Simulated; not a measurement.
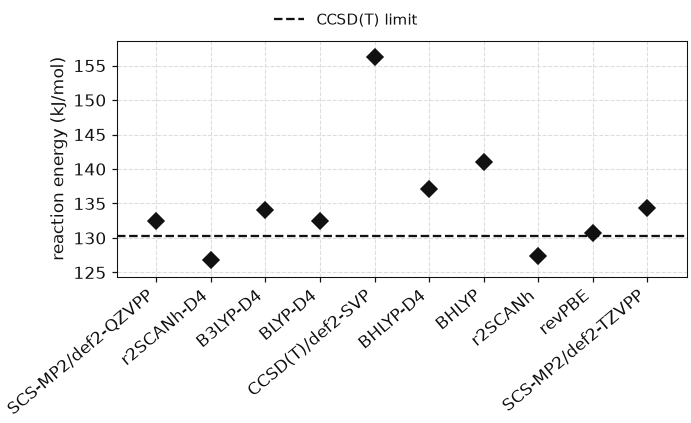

Electronic reaction energy of CH₇BOSi (COB[SiH3]) → CH₇BOSi (BC(O)[SiH3]) (SMILES in brackets) at several levels (functionals in def2-TZVPP unless a basis is named), isolated molecules at PBE0-D4 triple-zeta geometries, minima by their frequencies, no zero-point or thermal terms. The line is frozen-core CCSD(T) at the basis limit (MP2 extrapolated from triple and quadruple zeta, plus CCSD(T) less MP2 in a smaller set). No dispersion term is added to BHLYP, r2SCANh and revPBE. The distance of SCS-MP2/def2-QZVPP, CCSD(T)/def2-SVP and SCS-MP2/def2-TZVPP to the limit includes basis error.

Question: What range do the values span, the line included?

Answer: From 126.7 kJ/mol (r2SCANh-D4) to 156.3 kJ/mol (CCSD(T)/def2-SVP).

Question: Which level comes closest to the line (CCSD(T) limit), and which misses most?

Answer: Closest revPBE (130.7 kJ/mol), against 130.4 kJ/mol; farthest CCSD(T)/def2-SVP (156.3 kJ/mol).

Caveats: one conformer of each flexible molecule.
